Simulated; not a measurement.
# A thicker film of CaO (001) from five thinner ones

In a field along its normal an insulating film takes a dipole p. Written as a length, p/(ε₀AE), it should grow by 1 − 1/ε for each ångström added.

How it was computed: unnamed code, plane waves with PAW datasets (the program's set soft_2), PBEsol; rocksalt films relaxed at a bulk in-plane lattice constant near the measured one, then held in weak fields of both signs with a dipole correction (A is the cell's area, E the outer field).

```tsv
run	distance between the outer atoms (Å)	p/(ε₀AE) (Å)
3 units	4.672	6.196
4 units	7.047	7.959
5 units	9.419	9.718
6 units	11.792	11.479
8 units	16.532	14.991
10 units	21.282	?
```

Q: Estimate the withheld value from the rows shown.

A least-squares line through the 5 rows shown has slope 0.7416 and intercept 2.7324; no row lies more than 0.002 Å off it. That slope means ε = 1/(1 − 0.7416) = 3.87. At 21.282 it gives 0.7416 × 21.282 + 2.7324 = 18.515 Å, beyond the rows fitted. Rounding and scatter of the rows alone allow about ±0.003 Å there.

The run itself gives 18.510 Å: a miss of −0.005 Å, or 0.0 % of the value. The length is met to within 1 %, though ε is more sensitive than the length: the two thickest films give ε = 3.86.

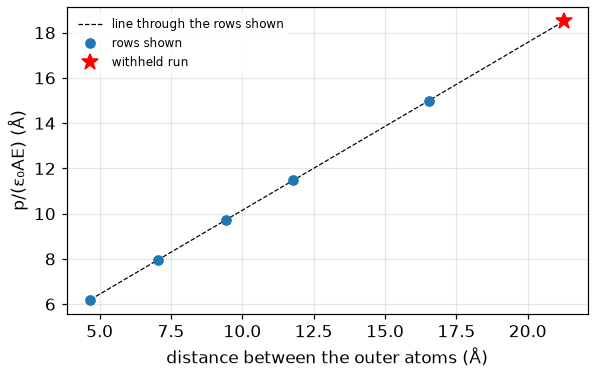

The fit and the withheld run.

Caveats: This is the electronic response alone. A unit is one step of the cut along the normal (a plane, a pair of planes or a cell), and the layers relax along it, away from their bulk spacing where the functional's lattice constant differs from the one held.

Measured cost of this study's runs, whether or not they are used above (PBEsol, CaO, k-mesh 8×8×1, cutoff 420 eV), all on 4 threads of Arm Neoverse V1, shared host:

| run | atoms | runs | wall time |
| --- | --- | --- | --- |
| relaxation of atoms | 6 | 3 | 10 to 12 s each |
| SCF | 6 | 3 | 3.7 to 4.8 s each |
| relaxation of atoms | 8 | 1 | 18 s |
| SCF | 8 | 3 | 5.7 to 6.8 s each |
| relaxation of atoms | 10 | 3 | 21 to 27 s each |
| SCF | 10 | 3 | 8.6 to 10 s each |
| relaxation of atoms | 12 | 1 | 37 s |
| SCF | 12 | 3 | 11 to 14 s each |
| relaxation of atoms | 16 | 3 | 52 to 54 s each |
| SCF | 16 | 3 | 20 to 24 s each |
| relaxation of atoms | 20 | 1 | 1.8 min |
| SCF and DOS | 20 | 1 | 34 s |
| SCF | 20 | 2 | 40 to 41 s each |

[Logs are printed without paths, hosts, clocks, repeated set-up lines and the standing remarks that a program may print on its own settings, such as how far it seeks lower states.]
